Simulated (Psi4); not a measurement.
Run report: CH₆GaN (charge +1), energy and gradient calculation

System: CH₆GaN, charge +1, multiplicity 2.
Method: SVWN5/6-31G*, UKS (Psi4 1.11).

The run did not end well. The geometry is that of the parent species in another charge or spin state. The geometry comes from this level: PBE0-D4/def2-TZVP.

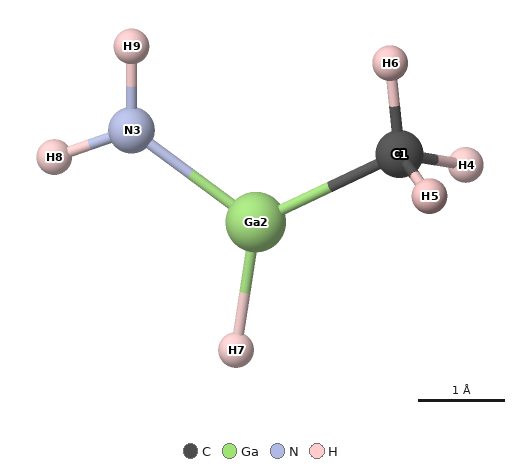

**Figure 1.** The structure (ball-and-stick view, seen at a tilt; atoms are numbered from 1 in the order of the input). Sticks mark near contacts.

**Input (run.py)**
```python
import psi4

psi4.set_memory('2200 MB')
psi4.set_num_threads(1)
psi4.core.set_output_file('ch6gan.out', False)

m = psi4.geometry("""
1 2
C     -0.279100     0.944700    -1.124800
Ga     0.513400    -0.531900    -0.104400
N     -0.068200    -0.807600     1.596800
H     -0.756000     0.568300    -2.033100
H      0.493400     1.652200    -1.435600
H     -1.026300     1.483500    -0.540100
H      1.617900    -1.521300    -0.608700
H      0.276500    -1.536600     2.197700
H     -0.771600    -0.251300     2.052200
symmetry c1
no_reorient
no_com
""")

options = {'basis': '6-31G*', 'reference': 'uks', 'puream': True, 'e_convergence': 1e-09, 'd_convergence': 1e-06, 'scf_type': 'pk', 'dft_radial_points': 99, 'dft_spherical_points': 590, 'maxiter': 100, 'soscf': True, 'soscf_start_convergence': 0.001}
psi4.set_options(options)

e, wfn = psi4.gradient('scf', dft_functional={"name": "SVWN5", "x_functionals": {"LDA_X": {}}, "c_functionals": {"LDA_C_VWN": {}}}, return_wfn=True)
psi4.oeprop(wfn, 'LOWDIN_CHARGES', 'WIBERG_LOWDIN_INDICES', 'MAYER_INDICES')
print('gradient / Eh bohr^-1')
print(e.np.round(6))
print(f'energy = {wfn.energy():.10f} Eh')
```

Run as:
```bash
python run.py
```

**Log**
```
gradient() will perform analytic gradient computation.

   => Loading Basis Set <=

    Name: 6-31G*
    Role: ORBITAL
    Keyword: BASIS

         ---------------------------------------------------------
                                   SCF
                              UKS Reference
                        1 Threads,   2098 MiB Core
         ---------------------------------------------------------

  ==> Geometry <==

    Molecular point group: c1
    Full point group: C1

    Geometry (in Angstrom), charge = 1, multiplicity = 2:

       Center              X                  Y                   Z               Mass
    ------------   -----------------  -----------------  -----------------  -----------------
         C           -0.279100000000     0.944700000000    -1.124800000000    12.000000000000
         GA           0.513400000000    -0.531900000000    -0.104400000000    68.925573500000
         N           -0.068200000000    -0.807600000000     1.596800000000    14.003074004430
         H           -0.756000000000     0.568300000000    -2.033100000000     1.007825032230
         H            0.493400000000     1.652200000000    -1.435600000000     1.007825032230
         H           -1.026300000000     1.483500000000    -0.540100000000     1.007825032230
         H            1.617900000000    -1.521300000000    -0.608700000000     1.007825032230
         H            0.276500000000    -1.536600000000     2.197700000000     1.007825032230
         H           -0.771600000000    -0.251300000000     2.052200000000     1.007825032230

  Running in c1 symmetry.

  Rotational constants: A =      0.37828  B =      0.17126  C =      0.12051 [cm^-1]
  Rotational constants: A =  11340.41226  B =   5134.24366  C =   3612.93700 [MHz]
  Nuclear repulsion =  188.630644528012226

  Charge       = 1
  Multiplicity = 2
  Electrons    = 49
  Nalpha       = 25
  Nbeta        = 24

  ==> Algorithm <==

  SCF Algorithm Type is PK.
  DIIS enabled.
  MOM disabled.
  Fractional occupation disabled.
  Guess Type is SAD.
  Energy threshold   = 1.00e-09
  Density threshold  = 1.00e-06
  Integral threshold = 1.00e-12

  ==> Primary Basis <==

  Basis Set: 6-31G*
    Blend: 6-31G*
    Number of shells: 36
    Number of basis functions: 72
    Number of Cartesian functions: 77
    Spherical Harmonics?: true
    Max angular momentum: 2

  ==> DFT Potential <==

   => LibXC <=

    Version 7.1.2

   => Composite Functional: SVWN5 <=

    Slater exchange
    Vosko, Wilk & Nusair (VWN5)

    Deriv               =              1
    GGA                 =          FALSE
    Meta                =          FALSE

    Exchange Hybrid     =          FALSE
    MP2 Hybrid          =          FALSE

   => Exchange Functionals <=

    1.0000         XC_LDA_X

   => Correlation Functionals <=

    1.0000     XC_LDA_C_VWN

   => LibXC Density Thresholds  <==

    XC_LDA_C_VWN:  1.00E-15
    XC_LDA_X:  1.00E-15

   => Molecular Quadrature <=

    Radial Scheme          =       TREUTLER
    Pruning Scheme         =           NONE
    Nuclear Scheme         =       TREUTLER

    Blocking Scheme        =         OCTREE
    BS radius alpha        =              1
    Pruning alpha          =              1
    Radial Points          =             99
    Spherical Points       =            590
    Total Points           =         501244
    Total Blocks           =           3559
    Max Points             =            256
    Max Functions          =             71
    Weights Tolerance      =       1.00E-15

  ==> Integral Setup <==

  Using in-core PK algorithm.
   Calculation information:
      Number of atoms:                   9
      Number of AO shells:              36
      Number of primitives:             97
      Number of atomic orbitals:        77
      Number of basis functions:        72

      Integral cutoff                 1.00e-12
      Number of threads:                 1

  Performing in-core PK
  Using 6909012 doubles for integral storage.
  We computed 209235 shell quartets total.
  Whereas there are 222111 unique shell quartets.

  ==> DiskJK: Disk-Based J/K Matrices <==

    J tasked:                  Yes
    K tasked:                   No
    wK tasked:                  No
    Memory [MiB]:             1373
    Schwarz Cutoff:          1E-12

  Cached 100.0% of DFT collocation blocks in 0.196 [GiB].

  Minimum eigenvalue in the overlap matrix is 1.5386597719E-02.
  Reciprocal condition number of the overlap matrix is 3.1866473270E-03.
    Using symmetric orthogonalization.

  ==> Pre-Iterations <==

  SCF Guess: Superposition of Atomic Densities via on-the-fly atomic UHF (no occupation information).

   -------------------------
    Irrep   Nso     Nmo
   -------------------------
     A         72      72
   -------------------------
    Total      72      72
   -------------------------

  ==> Iterations <==

                        Total Energy        Delta E     RMS |[F,P]|

   @UKS iter SAD: -2013.77358418872655   -2.01377e+03   0.00000e+00
   @UKS iter   1: -2014.62769580715644   -8.54112e-01   4.34102e-02 ADIIS/DIIS
   @UKS iter   2: -1963.76904353414511    5.08587e+01   1.11655e-01 ADIIS
   @UKS iter   3: -2013.99467219995768   -5.02256e+01   5.46688e-02 ADIIS/DIIS
   @UKS iter   4: -2016.72242422155182   -2.72775e+00   5.78412e-03 ADIIS/DIIS
   @UKS iter   5: -2016.26183006788233    4.60594e-01   1.35401e-02 ADIIS/DIIS
   @UKS iter   6: -2016.71226304302036   -4.50433e-01   5.01876e-03 ADIIS/DIIS
   @UKS iter   7: -2016.76019592866578   -4.79329e-02   3.72454e-03 ADIIS/DIIS
   @UKS iter   8: -2016.77380289257076   -1.36070e-02   3.20746e-03 ADIIS/DIIS
   @UKS iter   9: -2016.78585709817730   -1.20542e-02   2.68631e-03 ADIIS/DIIS
[... 81 lines of further cycles ...]
   @UKS iter  91: -2016.70305551233969    2.04698e-03   5.28628e-03 ADIIS/DIIS
   @UKS iter  92: -2016.69900300009431    4.05251e-03   5.39401e-03 ADIIS/DIIS
   @UKS iter  93: -2016.69426242318991    4.74058e-03   5.53028e-03 ADIIS/DIIS
   @UKS iter  94: -2016.70732338548714   -1.30610e-02   5.16756e-03 ADIIS/DIIS
   @UKS iter  95: -2016.70753638143788   -2.12996e-04   5.16168e-03 ADIIS/DIIS
   @UKS iter  96: -2016.70784035229826   -3.03971e-04   5.15324e-03 ADIIS/DIIS
   @UKS iter  97: -2016.70889222117262   -1.05187e-03   5.11999e-03 ADIIS/DIIS
   @UKS iter  98: -2016.73188135476539   -2.29891e-02   4.38361e-03 ADIIS/DIIS
   @UKS iter  99: -2016.78652290251671   -5.46415e-02   2.60595e-03 ADIIS/DIIS
   @UKS iter 100: -2016.78365822738670    2.86468e-03   2.74970e-03 ADIIS/DIIS

PsiException: Could not converge SCF iterations in 100 iterations.

  Failed to converge.
```

**Standard output**
```
psi4.driver.p4util.exceptions.SCFConvergenceError: Could not converge SCF iterations in 100 iterations.
```

**Outcome**

- outcome: not converged
- hardware: 1 thread of Intel Xeon @ 2.50GHz (Skylake/Cascade Lake), 160 GiB of memory available, shared host
- wall time: 1.7 min
- peak memory: 0.51 GiB

The run did not converge: “psi4.driver.p4util.exceptions.SCFConvergenceError: Could not converge SCF iterations in 100 iterations.” Its last values are not results.
